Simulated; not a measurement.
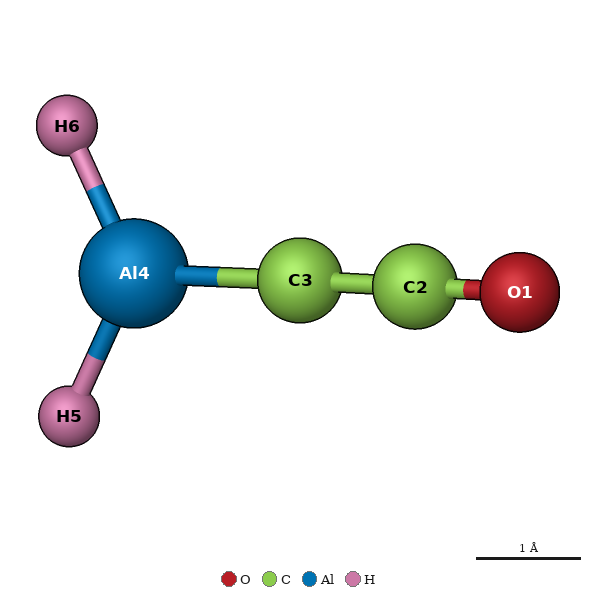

State: neutral, doublet. The geometry was computed by an optimisation with PBE-D4/def2-SVP. No frequency run is at hand to confirm it as a minimum.

Q: What is the geometry at C2?

A: C2 has 2 neighbours (O1 at 1.19, C3 at 1.30 Å); the arrangement is linear.

Q: How are the neighbours of atom 3 arranged?

A: C3 has 2 neighbours (C2 at 1.30, Al4 at 1.88 Å); the arrangement is linear.

Q: How are the neighbours of atom 4 arranged?

A: Al4 has 3 neighbours (C3 at 1.88, H5 at 1.60, H6 at 1.60 Å); the arrangement is trigonal planar.

The run behind this (6 atoms in its input) took 11 s on 2 threads of Arm Neoverse V2. The host was shared, so the time is rough. The program was a development build.
